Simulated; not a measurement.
# CrI3: magnetic states

The task, for CrI3: compare magnetic states; the runs are relaxing cell and atoms, phonons and single point.

Method: DFT PBE+U+D3(BJ), scalar-relativistic, plane waves, PAW.

**1. The structure to begin with**

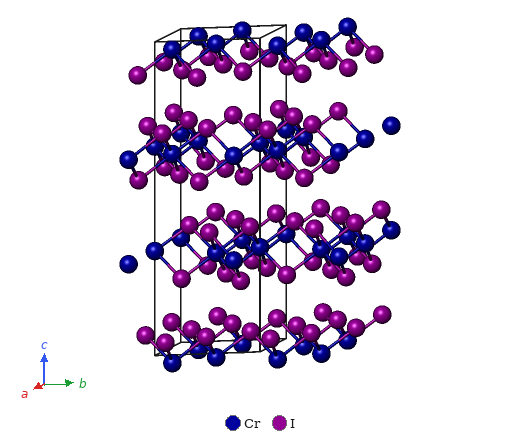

Start, viewed slightly off an axis; chromium blue, iodine purple. 2×2×1 cells are drawn. The cell drawn here is the conventional one.

As a file:

```cif
data_structure
_symmetry_space_group_name_H-M 'P 1'
_symmetry_Int_Tables_number 1
_cell_length_a 7.7013
_cell_length_b 7.7013
_cell_length_c 7.7013
_cell_angle_alpha 52.954
_cell_angle_beta 52.954
_cell_angle_gamma 52.954
_cell_volume 269.63
loop_
_atom_site_label
_atom_site_type_symbol
_atom_site_fract_x
_atom_site_fract_y
_atom_site_fract_z
_atom_site_occupancy
Cr1 Cr 0.33333 0.33333 0.33333 1
Cr2 Cr 0.66667 0.66667 0.66667 1
I1 I 0.72900 0.42900 0.07900 1
I2 I 0.07900 0.72900 0.42900 1
I3 I 0.42900 0.07900 0.72900 1
I4 I 0.27100 0.57100 0.92100 1
I5 I 0.92100 0.27100 0.57100 1
I6 I 0.57100 0.92100 0.27100 1
```

**2. Relaxing cell and atoms: CrI3, total moment held at 6 μB**

The input, input.yaml:

```yaml
crystal:
  lattice:
    - [3.4335, 1.9823321493, 6.6023333333]
    - [-3.4335, 1.9823321493, 6.6023333333]
    - [0.0, -3.9646642985, 6.6023333333]
  atoms:
    - { symbol: Cr, position: [0.3333333333, 0.3333333333, 0.3333333333], spin: 3.0 }
    - { symbol: Cr, position: [0.6666666667, 0.6666666667, 0.6666666667], spin: 3.0 }
    - { symbol: I, position: [0.729, 0.429, 0.079] }
    - { symbol: I, position: [0.079, 0.729, 0.429] }
    - { symbol: I, position: [0.429, 0.079, 0.729] }
    - { symbol: I, position: [0.271, 0.571, 0.921] }
    - { symbol: I, position: [0.921, 0.271, 0.571] }
    - { symbol: I, position: [0.571, 0.921, 0.271] }
magnetization:
  spin_polarized: true
  initial_magnetization: 6
  spin_locking: { lock_magnetization: hard }
scf:
  occupations: { method: fixed }
output:
  forces: true
  stress: true
  populations: true
  write_density: true
  write_potential: true
  elf: true
  volumetric_format: npy
hamiltonian:
  dispersion: d3bj
  hubbard: { sites: [{ species: Cr, l: d, u_eff: 2.0 }] }
  xc: pbe
relax:
  f_tol: 0.004
  cell: { stress_tol: 0.03 }
kpoints:
  mp_grid: { grid: [5, 5, 5] }
```

Started as:

```sh
dft run input.yaml --threads 4 --pin off --max-ram 9216MiB --backend cpu --events-out ev --progress --plain --runs-dir out
```

What it wrote:

```text
Warning: RAYON_NUM_THREADS=4 ignored (pool sized by the plan → 4); use --threads N
Cr: projections on atomic orbitals take those of the free atom [Ne] 3s2 3p6 3d5 4s1, of charge +0.00 (hamiltonian.pseudopotentials.projection_atoms); the dataset's partial waves leave at most 7.0e-7 of an orbital's norm unspanned inside its sphere
I: projections on atomic orbitals take those of the free atom [Kr] 4d10 5s2 5p5, of charge +0.00 (hamiltonian.pseudopotentials.projection_atoms); the dataset's partial waves leave at most 9.4e-6 of an orbital's norm unspanned inside its sphere
Engine: dft, x86_64-unknown-linux-gnu
Pseudopotentials: kind: paw
Pseudopotential: Cr, paw, valence charge 14, recommended cutoff 420 eV (normal), Cr.paw
Pseudopotential: I, paw, valence charge 17, recommended cutoff 420 eV (normal), I.paw
Functional definition: PBE
  parameter kappa = 0.804
  parameter beta = 0.06672455060314922
  exchange = pbe_x(kappa = kappa, mu = beta*pi^2/3)
  correlation = pbe_c(beta = beta)
Crystal: 8 atoms, lattice volume = 269.626 Å³
Basis set: ecut = 420 eV, 5255 PW (Γ), exchange–correlation on 108×108×108 points (8 copies of the dense FFT grid, shifted against one another)
Bands: 82, of which v1, the nominal top of the filled ones, is band 65 counted from 1 (64 counted from 0)
Symmetry: 6 space group operations
Space group: R-3 (ITA 148), of the structure as read, at distance tolerance 6.5e-5 Å
Magnetic group: BNS 148.17 (UNI 1247), of the structure as read, at distance tolerance 6.5e-5 Å
k-points: 23 of 125
Non-local potential: Cr, projectors of the file, l = 0: 3, l = 1: 2, l = 2: 3, l = 3: 1
Non-local potential: I, projectors of the file, l = 0: 2, l = 1: 2, l = 2: 2, l = 3: 2
PAW form: soft (Blöchl's): semilocal exchange-correlation on the pseudo side does not see the compensation charge
PAW one-centre angular grid: Cr, 590 points (default); XC on 64 Gauss nodes
PAW one-centre angular grid: I, 590 points (default); XC on 64 Gauss nodes
Initial density: superposition of atomic densities (chi_scale 0.1, normalization cell, long waves kept (reshape's long-wave potential 0.08 eV rms))
Starting moments: Σ|m| = 6 μB on 2 of 8 sites
Initial wavefunctions: pseudopotential atomic-orbital guess
Functional: x = pbe(κ = 0.804, μ = 0.2195149727645171), c = pbe(β = 0.06672455060314922)
SCF iter   1: F=—  HF=-51837.847506 eV  |F-HF|=—  |Δ(HF+E_count)|=         —  Δρ=3.58e-2 (↑3.58e-2 ↓2.18e-2)  dr2=1.99e1  dr2_m=4.49e-1  M=6.000 μB ∫|m|=8.027 μB  β_m=0.30  ethr=3.10e-3  ⟨swp⟩=5.0  Hψ=11349  notcnv=0  defer=475
preconditioner: auto → Resta (q_TF=auto, 2.416 Å⁻¹)  ε∞=4.2  [insulator: Δε(μ)=0.290 eV  Ē_g=9.259 eV  n_scr=58 (ndim 8)  ℏωp=16.6 eV  f_vac=0.072  ε∞_Penn≈4.2]
spin=Collinear: Resta preconditioning applied to the charge; magnetization (m = ρ↑ − ρ↓) channel mixes plain (no charge-response kernel on spin).
SCF iter   2: F=—  HF=-51836.600609 eV  |F-HF|=—  |Δ(HF+E_count)|=    1.25e0  Δρ=2.83e-2 (↑2.83e-2 ↓1.45e-2)  dr2=3.33e0  dr2_m=3.61e-1  M=6.000 μB ∫|m|=7.604 μB  β_m=0.28  ethr=3.10e-3  ⟨swp⟩=3.5  Hψ=6347  notcnv=0  defer=628
SCF iter   3: F=—  HF=-51836.504439 eV  |F-HF|=—  |Δ(HF+E_count)|=   9.62e-2  Δρ=1.31e-2 (↑1.31e-2 ↓9.53e-3)  dr2=9.41e-1  dr2_m=1.53e-1  M=6.000 μB ∫|m|=7.937 μB  β_m=0.34  ethr=2.56e-3  ⟨swp⟩=2.5  Hψ=4237  notcnv=0  defer=633
SCF iter   4: F=—  HF=-51836.831864 eV  |F-HF|=—  |Δ(HF+E_count)|=   3.27e-1  Δρ=5.24e-3 (↑5.24e-3 ↓3.91e-3)  dr2=1.43e-1  dr2_m=2.89e-2  M=6.000 μB ∫|m|=8.083 μB  β_m=0.53  ethr=7.24e-4  ⟨swp⟩=2.0  Hψ=5185  notcnv=0  defer=629
SCF iter   5: F=—  HF=-51836.932470 eV  |F-HF|=—  |Δ(HF+E_count)|=   1.01e-1  Δρ=2.52e-3 (↑2.52e-3 ↓5.90e-4)  dr2=2.75e-2  dr2_m=3.69e-3  M=6.000 μB ∫|m|=8.066 μB  β_m=0.75  ethr=1.10e-4  ⟨swp⟩=3.2  Hψ=5066  notcnv=0  defer=689
SCF iter   6: F=—  HF=-51836.934075 eV  |F-HF|=—  |Δ(HF+E_count)|=   1.60e-3  Δρ=6.62e-4 (↑4.28e-4 ↓6.62e-4)  dr2=4.11e-3  dr2_m=5.18e-5  M=6.000 μB ∫|m|=8.072 μB  β_m=0.87  ethr=2.12e-5  ⟨swp⟩=3.1  Hψ=4818  notcnv=0  defer=689
SCF iter   7: F=—  HF=-51836.934400 eV  |F-HF|=—  |Δ(HF+E_count)|=   3.25e-4  Δρ=3.38e-4 (↑1.74e-4 ↓3.38e-4)  dr2=1.10e-3  dr2_m=2.10e-5  M=6.000 μB ∫|m|=8.050 μB  β_m=0.85  ethr=3.17e-6  ⟨swp⟩=2.0  Hψ=3808  notcnv=0  defer=690
SCF iter   8: F=—  HF=-51836.934397 eV  |F-HF|=—  |Δ(HF+E_count)|=   2.74e-6  Δρ=1.21e-4 (↑6.51e-5 ↓1.21e-4)  dr2=2.79e-5  dr2_m=1.94e-5  M=6.000 μB ∫|m|=8.034 μB  β_m=0.93  ethr=8.43e-7  ⟨swp⟩=2.0  Hψ=3802  notcnv=0  defer=690
SCF iter   9: F=—  HF=-51836.934346 eV  |F-HF|=—  |Δ(HF+E_count)|=   5.15e-5  Δρ=6.98e-5 (↑6.98e-5 ↓3.08e-5)  dr2=7.28e-6  dr2_m=5.35e-6  M=6.000 μB ∫|m|=8.025 μB  β_m=0.96  ethr=2.15e-8  ⟨swp⟩=2.9  Hψ=6419  notcnv=0  defer=644
SCF iter  10: F=—  HF=-51836.934348 eV  |F-HF|=—  |Δ(HF+E_count)|=   2.95e-6  Δρ=1.18e-5 (↑1.18e-5 ↓9.32e-6)  dr2=1.93e-7  dr2_m=2.41e-7  M=6.000 μB ∫|m|=8.022 μB  β_m=0.98  ethr=5.60e-9  ⟨swp⟩=2.5  Hψ=6469  notcnv=0  defer=644
SCF iter  11: F=-51836.934349 eV  HF=-51836.934349 eV  |F-HF|=3.00e-9  |Δ(HF+E_count)|=   3.56e-7  Δρ=2.72e-6 (↑2.72e-6 ↓1.63e-6)  dr2=5.71e-8  dr2_m=3.59e-9  M=6.000 μB ∫|m|=8.021 μB  ethr=7.69e-11  ⟨swp⟩=9.0  Hψ=21006  notcnv=0
SCF 1 converged in 11 iterations: F = -51836.934349 eV  dr2 = 5.71e-8
relax step   1: F+E_penalty+E_count = -51836.93434884 eV  Δ(F+E_penalty+E_count) = +0.000e0 eV  max|allowed force component| = 7.828e-2 eV/Å  Δτ_max = 0.0000 Å  P = +0.158 GPa  Ω = 269.626 Å³  (11 SCF iters, dr2 threshold 1.00e-7 eV, accepted)
[... from here on, the SCF cycles and remarks between the steps are left out, and one step in 2 is shown ...]
relax step   2: F+E_penalty+E_count = -51836.93390946 eV  Δ(F+E_penalty+E_count) = +4.394e-4 eV  max|allowed force component| = 1.096e-1 eV/Å  Δτ_max = 0.0557 Å  P = -0.120 GPa  Ω = 263.538 Å³  energy of the carried Pulay correction = +8.706e-4 eV  (7 SCF iters, dr2 threshold 3.83e-7 eV, rejected (line search))
relax step   4: F+E_penalty+E_count = -51836.94290226 eV  Δ(F+E_penalty+E_count) = -9.066e-4 eV  max|allowed force component| = 1.433e-3 eV/Å  Δτ_max = 0.0071 Å  P = -0.004 GPa  Ω = 266.176 Å³  energy of the carried Pulay correction = +4.909e-4 eV  (7 SCF iters, dr2 threshold 2.87e-8 eV, accepted)
relax step   5: F+E_penalty+E_count = -51836.94242536 eV  Δ(F+E_penalty+E_count) = +4.769e-4 eV  max|allowed force component| = 1.460e-3 eV/Å  Δτ_max = 0.0000 Å  P = -0.004 GPa  Ω = 266.176 Å³  stress off target by 9.37e-3 GPa  SCF on the basis re-selected at this cell (its energy is not comparable with the rows above)  (7 SCF iters)
[... 1 line left out ...]
SCF converged after 7 iterations
Stability checked in part: among states of this total moment the steps that led to this state did not find it unstable. No probe was made; neither looks for a lower state of another moment (fixed_total_moment; see scf.lower_state_search)
Magnetization: 6.0000 μB (68.0000 up, 62.0000 down)
Absolute magnetization: 8.0729 μB (∫|ρ↑−ρ↓|, with the PAW one-centre terms)
Spin contamination: 0.4538 ħ² per cell (⟨S²⟩ above its minimum at these occupations)
Per-site moments (μB) at R_I (Å): [(3.19238267750549, 1.1278385340741424), (3.192382677505491, 1.127838534074143), (-0.11073906416936477, 1.127838534074144), (-0.1107390641693647, 1.127838534074143), (-0.11073906416936459, 1.127838534074143), (-0.11073906416936428, 1.1278385340741424), (-0.1107390641693642, 1.1278385340741424), (-0.11073906416936395, 1.1278385340741424)]
Free energy (F): -51836.942425 eV
Harris-Foulkes:  -51836.942425 eV  (|F-HF|=0.00e0)
Internal energy: -51836.942425 eV  (E = F + TS)
E sigma→0 (E₀):  -51836.942425 eV
Fermi energy:    6.769688 (↑ 6.769688, ↓ 6.643589) eV
--- Per-component energies (eV) ---
  E_band       = -2811.210543
  E_kinetic    = 1813.836561
  E_local      = -16473.243994  (includes V_loc(G=0)·N_el)
  E_nonlocal   = -379.601804
  E_hartree    = 8169.315435
  E_xc         = -1043.695987
  E_vxc        = -1122.317634  (∫ρ·V_xc dr)
  E_hubbard    = 2.131085  (on-site DFT+U / exact-exchange correction)
  E_vhub       = -5.296442  (the Hubbard potential's part of the band-sum identity)
  E_paw        = -31292.267554  (= ΣΔE_a)
  E_vpaw       = -2983.218394  (= ΣTr[D̂ρ^β])
  E_aug_tail   = 0.000566  (compensation charges beyond the density's cutoff)
  E_ewald      = -12630.467751
  E_disp       = -2.948983  (pairwise vdW)
  E_smearing   = -0.000000  (= −TS)
  E_closure    = 0.000000  (closes the sum)
  Σ components = -51836.942425   (vs F -51836.942425, Δ=0.00e0)
--- Forces (eV/Å), atoms counted from 1 ---
  atom   1  Cr     0.00000000     0.00000000     0.00111020
  atom   2  Cr    -0.00000000    -0.00000000    -0.00111020
  atom   3  I      0.00113076     0.00096062    -0.00035648
  atom   4  I     -0.00139730     0.00049896    -0.00035648
  atom   5  I      0.00026654    -0.00145958    -0.00035648
  atom   6  I     -0.00113076    -0.00096062     0.00035648
  atom   7  I      0.00139730    -0.00049896     0.00035648
  atom   8  I     -0.00026654     0.00145958     0.00035648
  max |Σ_I F_I| component: 1.73e-18 eV/Å
--- Stress (GPa, compression-positive) ---
       -0.001285       0.000000      -0.000000
       -0.000000      -0.001285      -0.000000
       -0.000000      -0.000000      -0.009372
  P = ⅓ Tr σ = -0.0040 GPa (-0.040 kbar)
--- Band table (eV; the first three rows and the last of 46) ---
[... 4 lines left out ...]
Occupation matrices written to <dir>
--- The result so far, ahead of a search for a lower minimum behind the relaxation; the run's own can be another ---
--- Relaxed structure (4 steps of the walk, 3 accepted, 1 SCFs on fresh bases) ---
  F+E_penalty+E_count = -51836.94242536 eV   max|allowed force component| = 1.460e-3 eV/Å   (the final SCF, on the basis selected at the relaxed cell)
  cell:  # Å, volume = 266.1762 Å³
    - [3.433233431287166, 1.982178245760924, 6.518864169540782]
    - [-3.433233431287166, 1.982178245760924, 6.518864169540782]
    - [-5.963316074672662e-21, -3.96435649147248, 6.518864169555793]
  atoms:
    - { symbol: Cr, position: [0.3338822720336101, 0.3338822720336101, 0.3338822720336101] }
    - { symbol: Cr, position: [0.6661177279663898, 0.6661177279663898, 0.6661177279663897] }
    - { symbol: I, position: [0.7330441910724577, 0.4291697873602431, 0.07857943620908764] }
    - { symbol: I, position: [0.07857943620908753, 0.7330441910724574, 0.4291697873602429] }
    - { symbol: I, position: [0.4291697873602429, 0.07857943620908747, 0.7330441910724577] }
    - { symbol: I, position: [0.26695580892754234, 0.570830212639757, 0.9214205637909125] }
    - { symbol: I, position: [0.9214205637909125, 0.26695580892754256, 0.5708302126397569] }
    - { symbol: I, position: [0.5708302126397571, 0.9214205637909125, 0.26695580892754245] }
--- Löwdin populations: 8 sites ---
  site symbol       q [e]    m [muB]
     0     Cr     13.3469     3.4679
     1     Cr     13.3469     3.4679
     2      I     17.1435    -0.1725
     3      I     17.1435    -0.1725
     4      I     17.1435    -0.1725
     5      I     17.1435    -0.1725
     6      I     17.1435    -0.1725
     7      I     17.1435    -0.1725
  spilling = 0.003425 (of n_electrons = 130.000000)
--- Search for a lower minimum behind the relaxation: the rows below count on from the relaxation's ---
[... 3 lines left out ...]
spin=Collinear: Resta preconditioning applied to the charge; magnetization (m = ρ↑ − ρ↓) channel mixes plain (no charge-response kernel on spin).
[... 10 lines left out ...]
SCF 1 converged in 11 iterations: F = -51836.942425 eV  dr2 = 5.92e-8
a single-point calculation of the run's input, under the relaxation's own `scf.mixing.negative_modes` where the relaxation goes by `scf.lower_state_search: light` itself or types `scf.max_iter`, was made at the relaxed geometry, from the atoms, in 11 SCF iterations in all. It converged +0.0 meV from the relaxation's final energy, with moments (3.19, 3.19, -0.11, -0.11, -0.11, -0.11, -0.11, -0.11 Bohr magnetons, atom by atom), which does not count as lower, and the relaxation's result stands. No further magnetic order was relaxed to its end, and one can end lower (see `relax.adjacent_minimum`).
SCF converged after 7 iterations
Stability checked in part: among states of this total moment the steps that led to this state did not find it unstable. No probe was made; neither looks for a lower state of another moment (fixed_total_moment; see scf.lower_state_search)
Magnetization: 6.0000 μB (68.0000 up, 62.0000 down)
Absolute magnetization: 8.0729 μB (∫|ρ↑−ρ↓|, with the PAW one-centre terms)
Spin contamination: 0.4538 ħ² per cell (⟨S²⟩ above its minimum at these occupations)
Per-site moments (μB) at R_I (Å): [(3.19238267750549, 1.1278385340741424), (3.192382677505491, 1.127838534074143), (-0.11073906416936477, 1.127838534074144), (-0.1107390641693647, 1.127838534074143), (-0.11073906416936459, 1.127838534074143), (-0.11073906416936428, 1.1278385340741424), (-0.1107390641693642, 1.1278385340741424), (-0.11073906416936395, 1.1278385340741424)]
Free energy (F): -51836.942425 eV
Harris-Foulkes:  -51836.942425 eV  (|F-HF|=0.00e0)
Internal energy: -51836.942425 eV  (E = F + TS)
E sigma→0 (E₀):  -51836.942425 eV
Fermi energy:    6.769688 (↑ 6.769688, ↓ 6.643589) eV
--- Per-component energies (eV) ---
  E_band       = -2811.210543
  E_kinetic    = 1813.836561
  E_local      = -16473.243994  (includes V_loc(G=0)·N_el)
  E_nonlocal   = -379.601804
  E_hartree    = 8169.315435
  E_xc         = -1043.695987
  E_vxc        = -1122.317634  (∫ρ·V_xc dr)
  E_hubbard    = 2.131085  (on-site DFT+U / exact-exchange correction)
  E_vhub       = -5.296442  (the Hubbard potential's part of the band-sum identity)
  E_paw        = -31292.267554  (= ΣΔE_a)
  E_vpaw       = -2983.218394  (= ΣTr[D̂ρ^β])
  E_aug_tail   = 0.000566  (compensation charges beyond the density's cutoff)
  E_ewald      = -12630.467751
  E_disp       = -2.948983  (pairwise vdW)
  E_smearing   = -0.000000  (= −TS)
  E_closure    = 0.000000  (closes the sum)
  Σ components = -51836.942425   (vs F -51836.942425, Δ=0.00e0)
--- Forces (eV/Å), atoms counted from 1 ---
  atom   1  Cr     0.00000000     0.00000000     0.00111020
  atom   2  Cr    -0.00000000    -0.00000000    -0.00111020
  atom   3  I      0.00113076     0.00096062    -0.00035648
  atom   4  I     -0.00139730     0.00049896    -0.00035648
  atom   5  I      0.00026654    -0.00145958    -0.00035648
  atom   6  I     -0.00113076    -0.00096062     0.00035648
  atom   7  I      0.00139730    -0.00049896     0.00035648
  atom   8  I     -0.00026654     0.00145958     0.00035648
  max |Σ_I F_I| component: 1.73e-18 eV/Å
--- Stress (GPa, compression-positive) ---
       -0.001285       0.000000      -0.000000
       -0.000000      -0.001285      -0.000000
       -0.000000      -0.000000      -0.009372
  P = ⅓ Tr σ = -0.0040 GPa (-0.040 kbar)
--- Band table (eV; the first three rows and the last of 46) ---
[... 4 lines left out ...]
--- Relaxed structure (4 steps of the walk, 3 accepted, 1 SCFs on fresh bases) ---
  F+E_penalty+E_count = -51836.94242536 eV   max|allowed force component| = 1.460e-3 eV/Å   (the final SCF, on the basis selected at the relaxed cell)
  cell:  # Å, volume = 266.1762 Å³
    - [3.433233431287166, 1.982178245760924, 6.518864169540782]
    - [-3.433233431287166, 1.982178245760924, 6.518864169540782]
    - [-5.963316074672662e-21, -3.96435649147248, 6.518864169555793]
  atoms:
    - { symbol: Cr, position: [0.3338822720336101, 0.3338822720336101, 0.3338822720336101] }
    - { symbol: Cr, position: [0.6661177279663898, 0.6661177279663898, 0.6661177279663897] }
    - { symbol: I, position: [0.7330441910724577, 0.4291697873602431, 0.07857943620908764] }
    - { symbol: I, position: [0.07857943620908753, 0.7330441910724574, 0.4291697873602429] }
    - { symbol: I, position: [0.4291697873602429, 0.07857943620908747, 0.7330441910724577] }
    - { symbol: I, position: [0.26695580892754234, 0.570830212639757, 0.9214205637909125] }
    - { symbol: I, position: [0.9214205637909125, 0.26695580892754256, 0.5708302126397569] }
    - { symbol: I, position: [0.5708302126397571, 0.9214205637909125, 0.26695580892754245] }
--- Löwdin populations: 8 sites ---
  site symbol       q [e]    m [muB]
     0     Cr     13.3469     3.4679
     1     Cr     13.3469     3.4679
     2      I     17.1435    -0.1725
     3      I     17.1435    -0.1725
     4      I     17.1435    -0.1725
     5      I     17.1435    -0.1725
     6      I     17.1435    -0.1725
     7      I     17.1435    -0.1725
  spilling = 0.003425 (of n_electrons = 130.000000)
```

Wall time 94 s (4 threads of AMD EPYC 7R13 (Zen 3), shared host); peak memory 1.5 GiB.

Step by step:

```csv
step,energy from step 1 (eV/cell),largest force component (eV/Å),pressure (GPa),volume (Å³)
1,0.0000,0.0783,0.16,269.63
2,0.0004,0.1096,-0.12,263.54
3,-0.0076,0.0056,-0.02,267.34
4,-0.0086,0.0014,0.00,266.18
5,-0.0081,0.0015,0.00,266.18
5,-0.0081,0.0015,0.00,266.18
```

Step 1 is the start. Step 5 repeats the geometry before it on a plane-wave basis chosen anew for that cell, so its energy need not be comparable with the rows above. Step 2 was tried and not accepted.

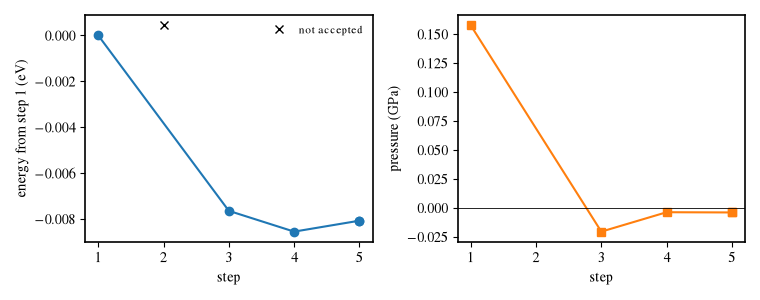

Energy and pressure along the relaxation.

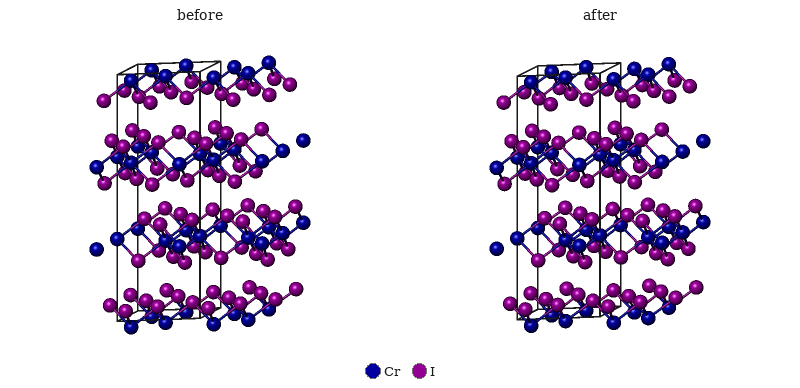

The structure before (left) and after (right) the relaxation, drawn at the same scale.

Lengths and angles in the start's conventional setting:

|  | before | after | change |
| --- | --- | --- | --- |
| a (Å) | 6.867 | 6.866 | 0.0 % |
| b (Å) | 6.867 | 6.866 | 0.0 % |
| c (Å) | 19.807 | 19.557 | -1.3 % |
| volume (Å³/atom) | 33.70 | 33.27 | -1.3 % |
| shortest distance (Å) | 2.727 | 2.734 | +0.2 % |
| space group (0.01 Å) | R-3 | R-3 | same |

The run keeps the 6 symmetry operations of the start, so it could not have lowered the symmetry.

By site:

| atom | moment in the atom's sphere (μB) | Löwdin electrons |
| --- | --- | --- |
| Cr1 | 3.19 | 13.35 |
| Cr2 | 3.19 | 13.35 |
| I3 | -0.11 | 17.14 |
| I4 | -0.11 | 17.14 |
| I5 | -0.11 | 17.14 |
| I6 | -0.11 | 17.14 |
| I7 | -0.11 | 17.14 |
| I8 | -0.11 | 17.14 |

The Löwdin counts miss 0.44 of the 130 electrons, which the atomic orbitals do not span, so they are no charges.

The maps below are laid out on this run's own conventional cell (a, b, c = 6.866, 6.866, 19.557 Å).

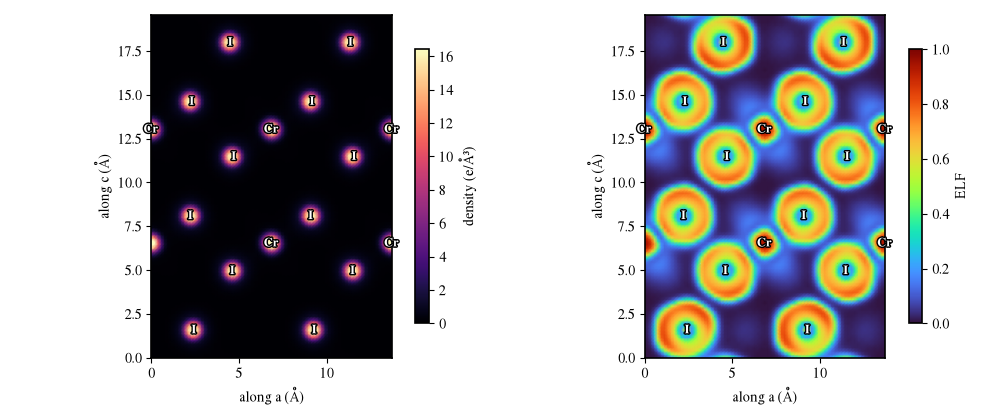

Density (left) and ELF (right) in a lattice plane of the grid's cell (edges 6.87 and 19.56 Å, at 0.000 of the third edge), which holds Cr and I. Only atoms in the plane are labelled; the density scale stops at 16.43 e/Å³. Both are smooth fields of the valence electrons: close to the nuclei they are not physical.

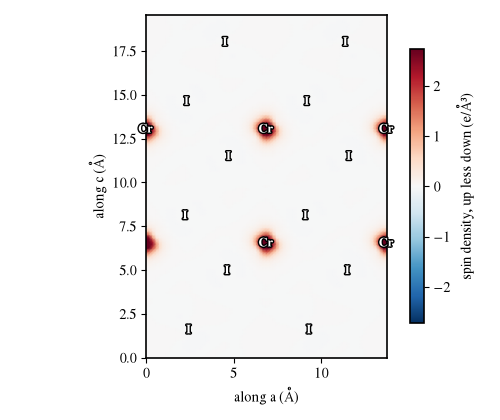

Spin density in a lattice plane of the grid's cell (edges 6.87 and 19.56 Å, at 0.000 of the third edge), which holds Cr and I.

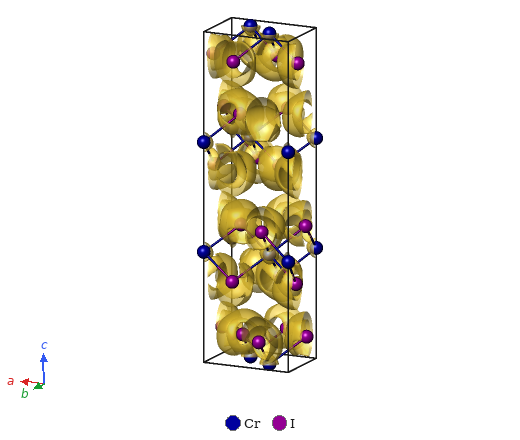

Surface of ELF = 0.70, drawn in one cell.

Maxima of ELF outside the ion cores: 0.83 beside I, off the lines to its neighbours, 1.3 Å from I; 0.76 on the I–Cr line, 1.3 Å from I.

[end of part 1 of 3]
